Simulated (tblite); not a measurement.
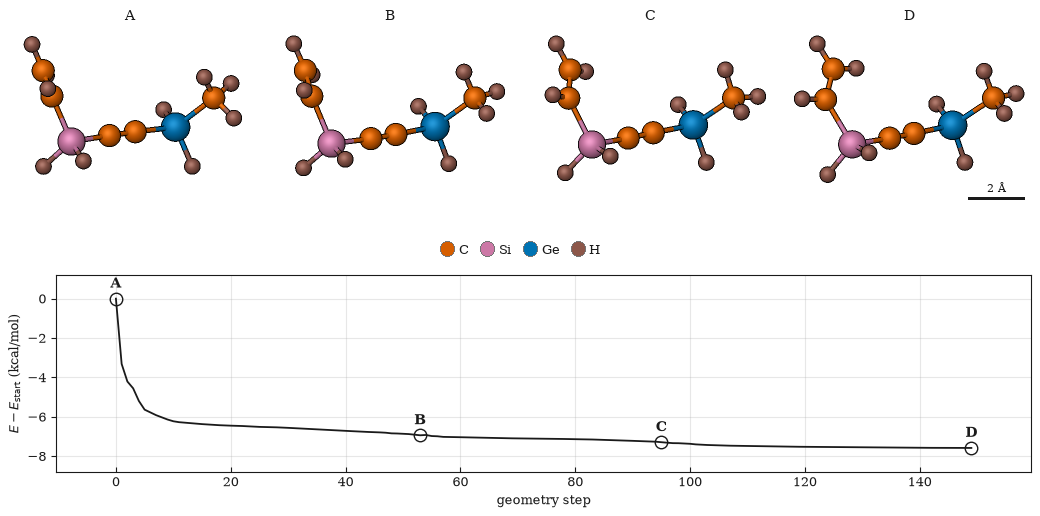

Frames of a relaxation of C5H10GeSi, marked on the history of the run. Style: ball-and-stick. Shown at a tilt.

The calculation used GFN2-xTB geometry optimisation, gas phase (tblite). 

What happens along the run?

Answer. An H atom moves most after the best rigid fit: 1.19 Å. By element the largest moves are H 1.19 Å, C 0.37 Å, Si 0.16 Å, Ge 0.14 Å. Near-neighbour distances that change, for instance: Ge–H 1.561 → 1.503 Å, C–Si 1.829 → 1.885 Å, C–Ge 1.916 → 1.964 Å, C–H 1.128 → 1.088 Å. Bond angles that change, for instance: H–Si–H 104.6° → 110.7°, C–C–H 117.3° → 122.7°, Ge–C–H 116.0° → 110.5°. Among other motions, groups turn about C–Si by about 50°, C–Ge by about 35°. The energy falls by 7.58 kcal/mol in 149 geometry steps. From step 0 to 53: an H atom moves most (0.48 Å), energy −6.94 kcal/mol. From step 53 to 95: an H atom moves most (0.52 Å), energy −0.35 kcal/mol. From step 95 to 149: an H atom moves most (0.53 Å), energy −0.29 kcal/mol.

Time and hardware: the GFN2-xTB geometry optimisation behind this (17 atoms in its input) took 1.2 s of wall time on one thread of Arm Neoverse V1, with a peak memory of 0.18 GiB. The host was shared with other jobs, which can slow a run.
